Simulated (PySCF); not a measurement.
**Geometry relaxation, with input and output: C₃H₉AlS**

- system: C₃H₉AlS, SMILES CC(C)[S][AlH2]
- method: PBE0-D3(BJ)/def2-SVP geometry optimisation, gas phase (PySCF 2.14.0)

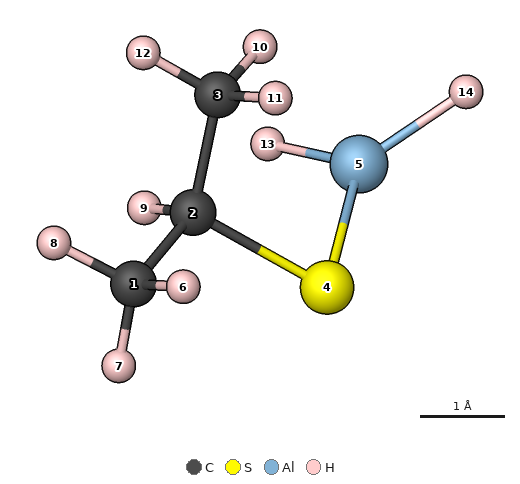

**Figure 1.** The input geometry (ball-and-stick view, seen at a tilt; atoms are numbered from 1 in the order of the input). Sticks mark near contacts. Bond lengths as drawn: Al–H 1.54 to 1.55 Å, Al–S 2.16 Å, C–C 1.52 Å, C–H 1.06 to 1.11 Å and C–S 1.90 Å.

### Input file
```
{"job": {"xc": "PBE0", "basis": "def2-SVP", "d3": "d3bj", "grid": 1, "shake": 0.01, "kind": "geom"}, "charge": 0, "multiplicity": 1}
C     -1.194160    -1.549490     0.357330
C     -0.200390    -0.456350     0.009960
C     -0.780100     0.944160     0.168090
S      1.323120    -0.689120     1.122780
Al     2.362300     0.879060     0.054610
H     -1.559560    -1.395670     1.375760
H     -0.761690    -2.512950     0.256200
H     -2.054810    -1.447840    -0.321210
H      0.155240    -0.584110    -0.998550
H     -0.014280     1.694420    -0.108930
H     -1.044270     1.127790     1.222070
H     -1.633950     1.077680    -0.445420
H      2.497310     0.743800    -1.471470
H      2.898060     2.153550     0.751110
```

The first line tells a small driver script what to run in PySCF; the rest is the geometry in Å.

Run as:
```bash
OMP_NUM_THREADS=1 python <driver script> task.json out
```

### Log
```
step   0  E = -759.69051286  max force = 0.031957
step   1  E = -759.69803696  max force = 0.005174
step   2  E = -759.70075143  max force = 0.004931
step   3  E = -759.70386845  max force = 0.004545
step   4  E = -759.70442672  max force = 0.002460
step   5  E = -759.70464233  max force = 0.001335
step   6  E = -759.70475284  max force = 0.000740
step   7  E = -759.70487322  max force = 0.001309
step   8  E = -759.70496353  max force = 0.001076
step   9  E = -759.70507477  max force = 0.000612
step  10  E = -759.70512921  max force = 0.000603
step  11  E = -759.70517260  max force = 0.000385
step  12  E = -759.70517783  max force = 0.000207
optimisation converged
```

### Trajectory as extended XYZ (Å, eV, eV/Å), 13 frames, from step=0 to step=12
```
14
Properties=species:S:1:pos:R:3:forces:R:3 step=0 energy=-20672.23180
C    -1.1942   -1.5495    0.3573   -0.4934   1.6433  -0.2106
C    -0.2004   -0.4563    0.0100    0.1825  -0.1190   1.1038
C    -0.7801    0.9442    0.1681    1.5993  -0.4496   1.0822
S     1.3231   -0.6891    1.1228   -0.6969  -0.1328  -0.0053
Al    2.3623    0.8791    0.0546    0.0504   0.0597   0.2569
H    -1.5596   -1.3957    1.3758   -0.0580  -0.1444   0.2882
H    -0.7617   -2.5130    0.2562    0.4901  -1.2992  -0.0952
H    -2.0548   -1.4478   -0.3212   -0.0957  -0.1814  -0.0305
H     0.1552   -0.5841   -0.9986    0.2322  -0.1828  -0.8773
H    -0.0143    1.6944   -0.1089   -0.2295   0.1776  -0.0543
H    -1.0443    1.1278    1.2221   -0.0238   0.0420  -0.0709
H    -1.6340    1.0777   -0.4454   -1.2296   0.2567  -0.9349
H     2.4973    0.7438   -1.4715   -0.0359  -0.0826  -0.8005
H     2.8981    2.1536    0.7511    0.3083   0.4126   0.3486
14
Properties=species:S:1:pos:R:3:forces:R:3 step=1 energy=-20672.43654
C    -1.1791   -1.5688    0.3620    0.0932  -0.1914  -0.0059
C    -0.1940   -0.4697    0.0162    0.1972   0.0122  -0.2021
C    -0.8137    0.9140    0.1310   -0.2661   0.0489  -0.1825
S     1.2763   -0.5971    1.1521   -0.0389   0.0994   0.0027
Al    2.4076    0.9724    0.1087    0.0389   0.0380  -0.1446
H    -1.5547   -1.4433    1.3883    0.0046  -0.0417   0.0508
H    -0.7171   -2.5690    0.2755   -0.0776   0.1895   0.0372
H    -2.0402   -1.5272   -0.3215   -0.0528  -0.0082  -0.0427
H     0.1776   -0.6239   -1.0164   -0.0631   0.0117   0.1532
H    -0.1134    1.7155   -0.1656    0.0270   0.0035  -0.0471
H    -1.1123    1.1184    1.1691   -0.0345   0.0048   0.0451
H    -1.7058    1.0181   -0.5225    0.1969  -0.0758   0.1504
H     2.4231    0.8921   -1.4944   -0.0724   0.0562   0.1896
H     3.1366    2.1538    0.8890    0.0474  -0.1473  -0.0039
14
Properties=species:S:1:pos:R:3:forces:R:3 step=2 energy=-20672.51041
C    -1.1660   -1.5716    0.3819   -0.0156  -0.0415  -0.0117
C    -0.1998   -0.4601    0.0134    0.0304  -0.0587  -0.0548
C    -0.8546    0.9107    0.0857    0.0076   0.0794  -0.0079
S     1.2662   -0.5617    1.1580   -0.0420   0.2536  -0.0938
Al    2.4353    0.9881    0.1325    0.0593  -0.0389   0.0135
H    -1.5447   -1.4378    1.4073    0.0090  -0.0108   0.0046
H    -0.6832   -2.5576    0.3192   -0.0083   0.0096   0.0065
H    -2.0283   -1.5652   -0.3046    0.0010  -0.0015   0.0068
H     0.1750   -0.6332   -1.0100    0.0015   0.0088   0.0372
H    -0.1738    1.7192   -0.2398   -0.0220  -0.0713  -0.0115
H    -1.1671    1.1413    1.1158   -0.0237  -0.0202   0.0016
H    -1.7404    0.9608   -0.5715    0.0258  -0.0400   0.0377
H     2.2650    1.0974   -1.4466   -0.0671   0.0234   0.0359
H     3.4072    1.9550    0.9306    0.0439  -0.0918   0.0358
14
Properties=species:S:1:pos:R:3:forces:R:3 step=3 energy=-20672.59523
C    -1.1413   -1.5722    0.4143   -0.0430   0.0786  -0.0190
C    -0.2302   -0.4249   -0.0002   -0.1206  -0.1509   0.1408
C    -0.9603    0.9063    0.0207    0.2303   0.1044   0.1129
S     1.2373   -0.4514    1.1442   -0.0557   0.2337  -0.0552
Al    2.5378    1.0085    0.1689    0.0266  -0.1289   0.0492
H    -1.5164   -1.4274    1.4404    0.0080   0.0233  -0.0304
H    -0.6110   -2.5299    0.3835    0.0623  -0.1381  -0.0146
H    -2.0093   -1.6353   -0.2637    0.0372   0.0178   0.0288
H     0.1482   -0.6200   -1.0127    0.0584   0.0031  -0.0946
H    -0.3273    1.7285   -0.3529   -0.0202  -0.0451   0.0390
H    -1.2908    1.1610    1.0408    0.0093  -0.0221  -0.0387
H    -1.8426    0.8575   -0.6297   -0.1624  -0.0094  -0.0836
H     2.1694    1.4540   -1.3016   -0.0626   0.0660  -0.1057
H     3.8273    1.5306    0.9196    0.0325  -0.0324   0.0710
14
Properties=species:S:1:pos:R:3:forces:R:3 step=4 energy=-20672.61042
C    -1.1215   -1.5721    0.4358   -0.0388   0.0786  -0.0272
C    -0.2576   -0.3977   -0.0052   -0.0994  -0.1128   0.1098
C    -1.0300    0.9091   -0.0150    0.1265  -0.0107   0.0697
S     1.2006   -0.3539    1.1404    0.0168   0.0560   0.0223
Al    2.6035    0.9967    0.1696    0.0209  -0.0268   0.0077
H    -1.4978   -1.4184    1.4599   -0.0052   0.0177  -0.0223
H    -0.5552   -2.5114    0.4249    0.0502  -0.0776  -0.0166
H    -1.9878   -1.6816   -0.2374    0.0145   0.0108   0.0194
H     0.1320   -0.6041   -1.0117    0.0282   0.0116  -0.0817
H    -0.4234    1.7381   -0.4088    0.0078   0.0115   0.0320
H    -1.3707    1.1723    0.9988    0.0188   0.0026  -0.0192
H    -1.9136    0.8072   -0.6598   -0.1181   0.0197  -0.0712
H     2.1990    1.7182   -1.1798   -0.0453   0.0143  -0.0836
H     4.0134    1.1832    0.8600    0.0230   0.0051   0.0610
14
Properties=species:S:1:pos:R:3:forces:R:3 step=5 energy=-20672.61628
C    -1.1256   -1.5752    0.4248   -0.0056   0.0318  -0.0128
C    -0.2518   -0.4038    0.0008   -0.0450  -0.0649   0.0225
C    -1.0119    0.9108   -0.0009    0.0522   0.0089   0.0236
S     1.2009   -0.3627    1.1556    0.0126   0.0687   0.0043
Al    2.5875    0.9921    0.1631    0.0155  -0.0096   0.0040
H    -1.5090   -1.4263    1.4466   -0.0046   0.0042  -0.0094
H    -0.5645   -2.5194    0.4084    0.0159  -0.0294  -0.0084
H    -1.9875   -1.6719   -0.2553    0.0065   0.0059   0.0088
H     0.1434   -0.6020   -1.0071    0.0142   0.0160  -0.0271
H    -0.3931    1.7400   -0.3772   -0.0039  -0.0167   0.0186
H    -1.3535    1.1666    1.0141    0.0015   0.0003  -0.0018
H    -1.8958    0.8326   -0.6532   -0.0401   0.0049  -0.0228
H     2.1911    1.6152   -1.2417   -0.0207  -0.0053  -0.0285
H     3.9605    1.2894    0.8934    0.0016  -0.0148   0.0289
14
Properties=species:S:1:pos:R:3:forces:R:3 step=6 energy=-20672.61929
C    -1.1192   -1.5753    0.4133    0.0152  -0.0095  -0.0016
C    -0.2534   -0.3933    0.0079    0.0052  -0.0126  -0.0259
C    -1.0227    0.9160    0.0116   -0.0130   0.0080   0.0009
S     1.1884   -0.3336    1.1770   -0.0086   0.0381   0.0119
Al    2.5927    0.9817    0.1584    0.0161  -0.0201  -0.0238
H    -1.5143   -1.4383    1.4322   -0.0020  -0.0041  -0.0002
H    -0.5489   -2.5153    0.3924   -0.0084   0.0047  -0.0009
H    -1.9739   -1.6725   -0.2752   -0.0012   0.0010  -0.0014
H     0.1539   -0.5779   -0.9992    0.0025   0.0179   0.0092
H    -0.4036    1.7527   -0.3464   -0.0021  -0.0095   0.0021
H    -1.3735    1.1590    1.0266   -0.0042   0.0006   0.0017
H    -1.9028    0.8441   -0.6495    0.0160  -0.0047   0.0080
H     2.2180    1.5316   -1.2857   -0.0039  -0.0035   0.0131
H     3.9502    1.3067    0.9082   -0.0115  -0.0064   0.0069
14
Properties=species:S:1:pos:R:3:forces:R:3 step=7 energy=-20672.62257
C    -1.1005   -1.5720    0.3921    0.0205  -0.0428  -0.0020
C    -0.2583   -0.3639    0.0210    0.0521   0.0433  -0.0499
C    -1.0554    0.9287    0.0323   -0.0673   0.0011  -0.0201
S     1.1594   -0.2686    1.2178   -0.0229  -0.0111   0.0158
Al    2.6139    0.9436    0.1473   -0.0033  -0.0073  -0.0205
H    -1.5175   -1.4619    1.4054    0.0034  -0.0080   0.0088
H    -0.5079   -2.4990    0.3640   -0.0250   0.0338   0.0070
H    -1.9410   -1.6762   -0.3123   -0.0089  -0.0053  -0.0093
H     0.1731   -0.5205   -0.9817   -0.0139   0.0126   0.0329
H    -0.4446    1.7834   -0.2945    0.0005   0.0003  -0.0113
H    -1.4286    1.1464    1.0451   -0.0068   0.0003   0.0028
H    -1.9238    0.8550   -0.6464    0.0569  -0.0120   0.0312
H     2.2719    1.3925   -1.3415    0.0199  -0.0035   0.0402
H     3.9500    1.2979    0.9230   -0.0052  -0.0016  -0.0257
14
Properties=species:S:1:pos:R:3:forces:R:3 step=8 energy=-20672.62502
C    -1.0807   -1.5654    0.3750    0.0106  -0.0378  -0.0041
C    -0.2639   -0.3322    0.0308    0.0494   0.0476  -0.0316
C    -1.0921    0.9407    0.0470   -0.0553  -0.0045  -0.0174
S     1.1334   -0.2112    1.2490   -0.0362  -0.0178   0.0030
Al    2.6353    0.9071    0.1443   -0.0052  -0.0224  -0.0063
H    -1.5126   -1.4799    1.3843    0.0050  -0.0065   0.0094
H    -0.4657   -2.4772    0.3415   -0.0190   0.0284   0.0081
H    -1.9102   -1.6802   -0.3410   -0.0057  -0.0046  -0.0077
H     0.1853   -0.4641   -0.9674   -0.0131   0.0069   0.0244
H    -0.4961    1.8135   -0.2581    0.0020   0.0046  -0.0108
H    -1.4858    1.1365    1.0564   -0.0049  -0.0006   0.0030
H    -1.9477    0.8547   -0.6459    0.0474  -0.0080   0.0266
H     2.3213    1.2884   -1.3687    0.0233   0.0061   0.0336
H     3.9701    1.2547    0.9244    0.0017   0.0086  -0.0302
14
Properties=species:S:1:pos:R:3:forces:R:3 step=9 energy=-20672.62805
C    -1.0453   -1.5489    0.3466   -0.0153  -0.0115  -0.0079
C    -0.2763   -0.2747    0.0417    0.0153   0.0134   0.0080
C    -1.1575    0.9618    0.0665   -0.0100  -0.0017   0.0027
S     1.0879   -0.1169    1.2904   -0.0099  -0.0029  -0.0097
Al    2.6747    0.8306    0.1465   -0.0157  -0.0136   0.0315
H    -1.4946   -1.5043    1.3513    0.0039  -0.0009   0.0012
H    -0.3913   -2.4317    0.3053   -0.0017   0.0042   0.0031
H    -1.8589   -1.6850   -0.3841   -0.0006  -0.0010  -0.0026
H     0.1964   -0.3659   -0.9494   -0.0043   0.0010  -0.0026
H    -0.5917    1.8645   -0.2069    0.0004   0.0030  -0.0041
H    -1.5812    1.1201    1.0705   -0.0022  -0.0032   0.0000
H    -1.9917    0.8517   -0.6463    0.0061   0.0016   0.0028
H     2.4113    1.1220   -1.3933    0.0196   0.0040   0.0015
H     4.0090    1.1620    0.9328    0.0143   0.0076  -0.0239
14
Properties=species:S:1:pos:R:3:forces:R:3 step=10 energy=-20672.62953
C    -1.0148   -1.5307    0.3208   -0.0160   0.0095  -0.0042
C    -0.2883   -0.2238    0.0476   -0.0126  -0.0154   0.0189
C    -1.2140    0.9797    0.0827    0.0193   0.0053   0.0164
S     1.0518   -0.0350    1.3173    0.0057   0.0084   0.0002
Al    2.7066    0.7622    0.1555   -0.0124  -0.0195   0.0310
H    -1.4737   -1.5214    1.3221   -0.0002   0.0027  -0.0046
H    -0.3285   -2.3876    0.2713    0.0071  -0.0093  -0.0037
H    -1.8163   -1.6837   -0.4201    0.0036   0.0044  -0.0012
H     0.1986   -0.2794   -0.9389    0.0055  -0.0001  -0.0123
H    -0.6769    1.9070   -0.1648   -0.0025  -0.0012  -0.0003
H    -1.6581    1.1036    1.0828   -0.0020  -0.0035  -0.0031
H    -2.0323    0.8518   -0.6442   -0.0145   0.0038  -0.0118
H     2.4956    0.9597   -1.4058    0.0072   0.0071  -0.0151
H     4.0411    1.0831    0.9453    0.0118   0.0077  -0.0102
14
Properties=species:S:1:pos:R:3:forces:R:3 step=11 energy=-20672.63071
C    -0.9934   -1.5152    0.2988   -0.0028   0.0097   0.0013
C    -0.2955   -0.1876    0.0526   -0.0159  -0.0174   0.0071
C    -1.2504    0.9930    0.0951    0.0198   0.0057   0.0131
S     1.0273    0.0223    1.3376   -0.0009   0.0178   0.0005
Al    2.7260    0.7051    0.1663   -0.0080  -0.0064   0.0159
H    -1.4607   -1.5324    1.2961   -0.0022   0.0010  -0.0047
H    -0.2865   -2.3549    0.2425    0.0039  -0.0077  -0.0051
H    -1.7846   -1.6752   -0.4517    0.0030   0.0030  -0.0017
H     0.2018   -0.2165   -0.9303    0.0055  -0.0012  -0.0060
H    -0.7329    1.9365   -0.1313   -0.0002  -0.0017   0.0009
H    -1.7095    1.0906    1.0913   -0.0021  -0.0043  -0.0019
H    -2.0570    0.8569   -0.6436   -0.0091   0.0016  -0.0084
H     2.5462    0.8315   -1.4068    0.0015   0.0015  -0.0096
H     4.0602    1.0312    0.9549    0.0075  -0.0016  -0.0013
14
Properties=species:S:1:pos:R:3:forces:R:3 step=12 energy=-20672.63085
C    -0.9933   -1.5141    0.2965    0.0037   0.0023   0.0015
C    -0.2958   -0.1859    0.0535   -0.0034  -0.0091  -0.0036
C    -1.2508    0.9943    0.0952    0.0024   0.0015   0.0017
S     1.0245    0.0262    1.3410   -0.0002   0.0106   0.0036
Al    2.7258    0.7020    0.1696   -0.0019  -0.0096   0.0046
H    -1.4636   -1.5329    1.2923   -0.0021  -0.0002  -0.0018
H    -0.2859   -2.3537    0.2405   -0.0015   0.0003  -0.0024
H    -1.7821   -1.6729   -0.4566    0.0004   0.0013  -0.0023
H     0.2041   -0.2141   -0.9283    0.0002   0.0016  -0.0006
H    -0.7329    1.9383   -0.1285    0.0007  -0.0008   0.0015
H    -1.7124    1.0899    1.0904   -0.0023  -0.0016  -0.0007
H    -2.0560    0.8594   -0.6457   -0.0001   0.0020  -0.0010
H     2.5464    0.8262   -1.4045    0.0023   0.0016   0.0012
H     4.0628    1.0225    0.9564    0.0017   0.0001  -0.0017
```

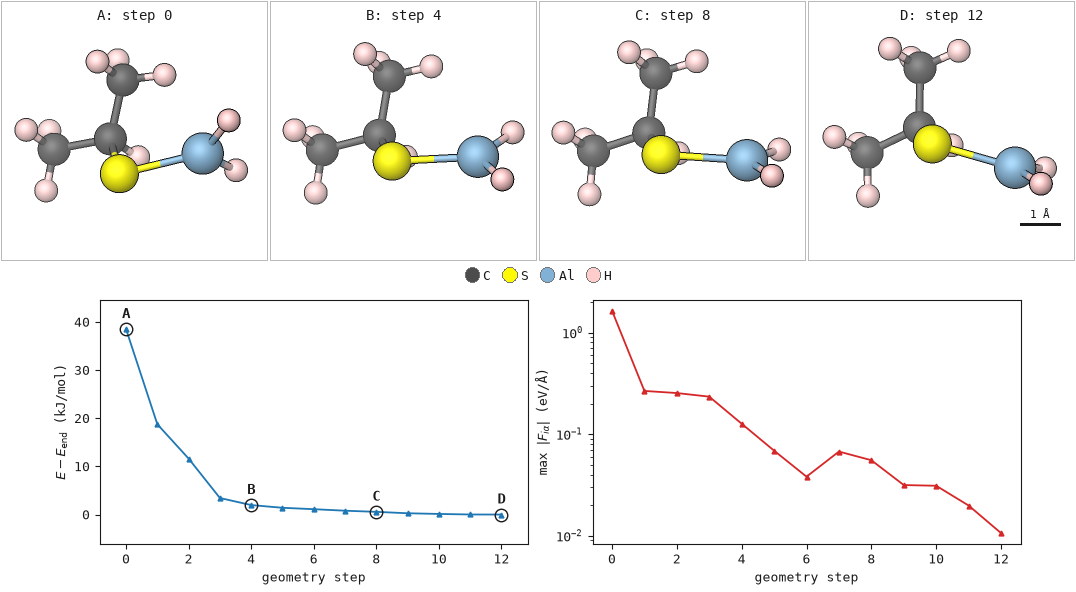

**Figure 2.** Frames of the relaxation (ball-and-stick view, seen at a tilt) above the curves, on which the letters mark them (steps are counted from 0).

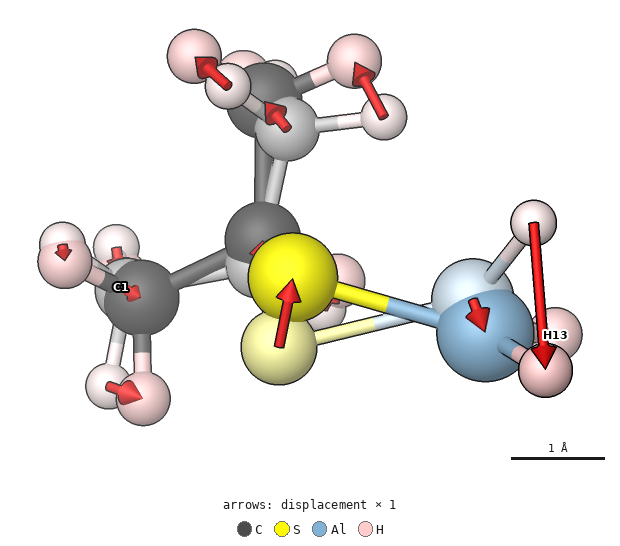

**Figure 3.** Start (faint) and end (solid) with the displacements as red arrows, at true length (ball-and-stick view, seen at a tilt). The two geometries are laid on each other by the best rigid fit. The largest move after the best rigid fit is that of H14, 1.65 Å. By element the largest moves are H 1.65 Å, S 0.78 Å, C 0.47 Å, Al 0.41 Å. Distances before and after: Al5–H13 1.538 → 1.589 Å, C2–S4 1.901 → 1.856 Å, C1–H7 1.061 → 1.099 Å, Al5–H14 1.548 → 1.584 Å. Among the angles that change: C2–S4–Al5 90.4° → 102.6°, S4–Al5–H14 122.7° → 117.1°, H13–Al5–H14 119.2° → 124.9°. Over 12 geometry steps the energy falls by 38.5 kJ/mol. Largest force component: 1.6 eV/Å at the start, 0.011 eV/Å at the end. (Atoms are counted from 1 in the order of the input.)

### Results in brief

| quantity | value |
| --- | --- |
| outcome | converged |
| total energy | −759.705178 hartree |
| dipole moment | 1.61 D |
| point group | C1 |
| hardware | 1 CPU thread, shared host |
| wall time | 94 s |
| peak memory | 0.52 GiB |

Hardware used: one thread of Arm Neoverse V2. The machine was shared with other jobs.
